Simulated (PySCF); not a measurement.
# Run report: AlH$_{3}$, frequency calculation

AlH$_{3}$, computed with RKS PBE0-D4/def2-TZVP, density fitting (PySCF 2.14.0).

The geometry comes from this level: PBE0-D4/def2-TZVP.

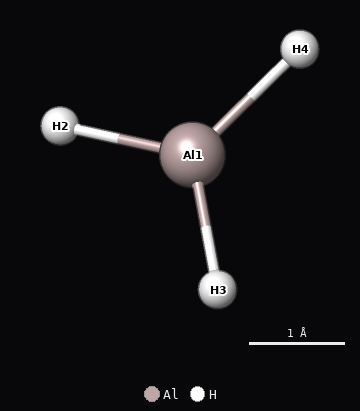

*The input geometry (ball-and-stick view, seen at a tilt; atoms are numbered from 1 in the order of the input). Sticks mark near contacts.*

Bond lengths as drawn: Al–H 1.59 Å.

### Input file
```python
import json, numpy as np
from pyscf import gto, scf, dft, mp, cc
EV, BOHR = 27.211386245988, 0.529177210903
mol = gto.M(atom="""
Al -0.339342 -1.047076 0.641825
H -0.886701 -1.688350 -0.701989
H -1.302204 -0.181240 1.557221
H 1.171373 -1.273046 1.070025
""", basis="def2-tzvp", charge=0, spin=0, max_memory=7225, verbose=0)
def mean_field(mol, dm=None):
    mf = dft.RKS(mol, xc="pbe0").density_fit()
    mf.conv_tol = 1e-9; mf.grids.level = 4
    mf.kernel(dm0=dm)
    if not mf.converged: mf = mf.newton().run(mf.mo_coeff, mf.mo_occ)
    assert mf.converged
    return mf
def d4(mol):
    from pyscf.dispersion.dftd4 import DFTD4Dispersion
    real = gto.M(atom=[(mol.atom_pure_symbol(i), mol.atom_coord(i)) for i in range(4)], unit='B', charge=mol.charge, spin=None, basis='def2-svp', verbose=0)
    r = DFTD4Dispersion(real, xc="pbe0", atm=True).get_dispersion(grad=True); return r["energy"], r["gradient"]
def energy_and_gradient(mol, dm=None):
    mf = mean_field(mol, dm); e, g = d4(mol)
    return mf, (mf.e_tot + e) * EV, (mf.nuc_grad_method().kernel()[:4] + g) * EV / BOHR
out = {}
from pyscf.hessian import thermo
mf = mean_field(mol); n = mol.natm; h = mf.Hessian().kernel(); x0 = mol.atom_coords()
for i in range(n):
    for a in range(3):
        g = []
        for s in (1, -1):
            x = x0.copy(); x[i, a] += s * 0.005; g.append(d4(mol.set_geom_(x, unit='B', inplace=False))[1])
        h[i, :, a, :] += (g[0] - g[1]) / 0.01
for i in range(n): h[i, i] -= h[i].sum(0)  # translational sum rule: the analytic Hessian lacks the grid's response
w = thermo.harmonic_analysis(mol, h, imaginary_freq=False)['freq_wavenumber']; r = w[w > 0] * 1.239842e-4; T = [298.15, 498.15, 698.15, 898.15]
print("Vibrations: " + " ".join(f"{a:.2f}" for a in w) + f" cm⁻¹, zero-point energy {r.sum() / 2:.6f} eV")
A = [r.sum() / 2 + 8.617333e-5 * t * np.log(1 - np.exp(-r / 8.617333e-5 / t)).sum() for t in T]
out.update(energy=(mf.e_tot + d4(mol)[0]) * EV, converged=True, hessian=(h.transpose(0, 2, 1, 3).reshape(3 * n, -1) * EV / BOHR**2).round(5).tolist(), temperatures=T, free_energy=A)
out['s2'] = mf.spin_square()[0]; out['nelec'] = mol.nelec
print(f"Total energy {out['energy']:.6f} eV, <S^2> {out['s2']:.4f}")
json.dump(out, open("out.json", "w"), default=float)
```

Command:
```bash
OMP_NUM_THREADS=4 python run.py
```

### Log
```
Vibrations: 704.04 788.44 788.96 1923.21 1931.28 1933.17 cm⁻¹, zero-point energy 0.500221 eV
Total energy -6641.744960 eV, <S^2> 0.0000
```

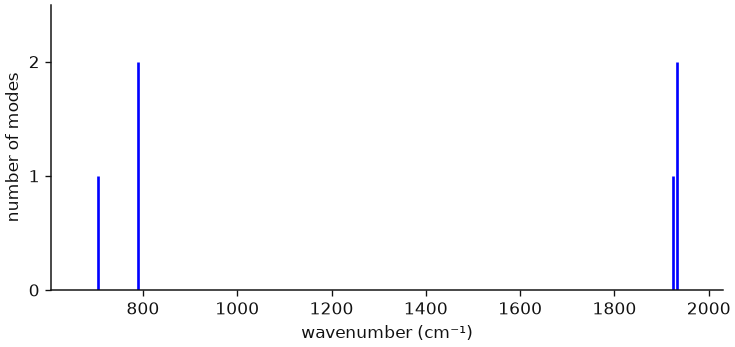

*Harmonic vibrational wavenumbers from the force constants; neighbouring modes closer than 6 cm⁻¹ are counted in one stick.*

6 modes from 704 to 1933 cm⁻¹, none imaginary.

### Summary

| quantity | value |
| --- | --- |
| outcome | converged |
| total energy | −6641.7450 eV |
| hardware | 4 threads of Arm Neoverse V1, 23 GiB of memory available, shared host |
| wall time | 9.1 s (CPU time 27 s) |
| peak memory | 0.77 GiB |
